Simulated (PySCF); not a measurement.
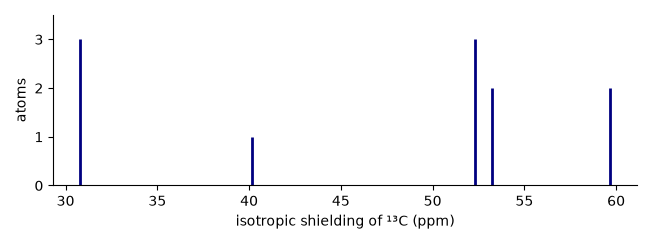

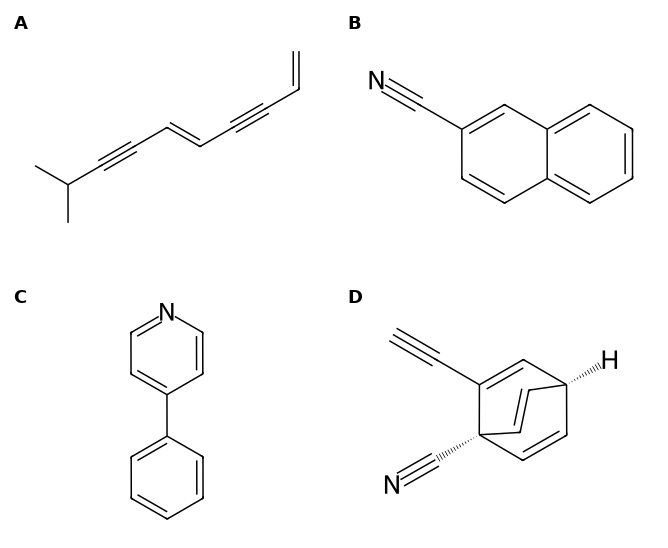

The sticks are computed shieldings of one of the molecules, for one fixed geometry (GFN2-xTB) with near-equal lines merged to their mean. Low shielding means a high chemical shift. Method: GIAO PBE0/pcSseg-1 NMR shielding, non-relativistic, gas phase (PySCF 2.14.0).

Question: Which molecule gives this pattern?

Answer: C, `c1ccc(-c2ccncc2)cc1`. Its 11 C atoms give lines at 30.8 (3 atoms), 40.2, 52.3 (3 atoms), 53.2 (2 atoms), 59.7 (2 atoms) ppm.

Run times: 4 timed runs behind this (PBE0/pcSseg-1 NMR shielding; inputs of 19 to 23 atoms) needed 48 to 59 s of wall time each, on one thread (processor not recorded).
